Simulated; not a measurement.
**LiCl: single-point calculation**

System: LiCl (2 atoms in the cell).
Method: DFT, PBEsol, uspp.

The structure was built on a prototype by a generator. The geometry comes from this level: r2SCAN.

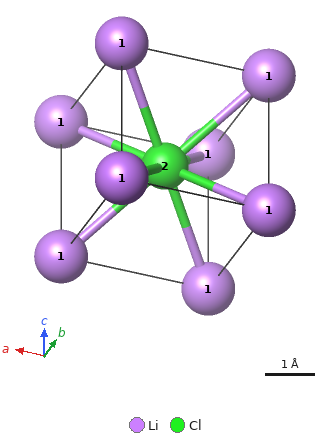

**Figure 1.** The structure as given in the input (ball-and-stick view of the cell of the calculation, seen at an oblique angle; atoms are numbered from 1 in the order of the input). Near neighbours in the crystal (not all of them lie inside the picture): Li has 8 Cl at 2.83 Å; Cl has 8 Li at 2.83 Å.

### The input
```yaml
crystal:
  lattice:
    - [3.2711235777, 0.0, 0.0]
    - [0.0, 3.2711235777, 0.0]
    - [0.0, 0.0, 3.2711235777]
  atoms:
    - { symbol: Li, position: [0.0, 0.0, 0.0] }
    - { symbol: Cl, position: [0.5, 0.5, 0.5] }
kpoints:
  mp_grid: { grid: [6, 6, 6] }
hamiltonian:
  xc: pbesol
  pseudopotentials: { kind: uspp }
scf:
  occupations: { method: fixed }
  n_extra_bands: 4
output:
  forces: true
  stress: true
  eigenvalues: true
```

Command:
```bash
dft run input.yaml --threads 4 --pin off --max-ram 3686MiB --backend cpu --events-out ev --progress --plain --runs-dir out
```

### Output
```
Error: YAML parse error: error: line 13 column 29: unknown variant `uspp`, expected one of nc, nc_fr, paw, paw_fr, all_electron
  --> <input>:13:29
   |
11 | hamiltonian:
12 |   xc: pbesol
13 |   pseudopotentials: { kind: uspp }
   |                             ^ unknown variant `uspp`, expected one of nc, nc_fr, paw, paw_fr, all_electron
14 | scf:
15 |   occupations: { method: fixed }
   |
```

### Outcome

- outcome: refused by the program
- space group (tolerance 0.01 Å): Pm-3m (221)
- hardware: 4 CPU threads, shared host

Some settings of this run were drawn to be unusual or wrong. The program refused the input: “YAML parse error: error: line 13 column 29: unknown variant `uspp`, expected one of nc, nc_fr, paw, paw_fr, all_electron --> <input>:13:29 | 11 | hamiltonian: 12 | xc: pbesol 13 | pseudopotentials: { kind: uspp } | ^ unknown variant `uspp`, expected one of nc, nc_fr, paw, paw_fr, all_electron 14 | scf: 15 | …”

Run time: the run behind this (2 atoms in its input) lasted 0.02 s of wall time on 4 threads (processor not recorded). The program was a development build.
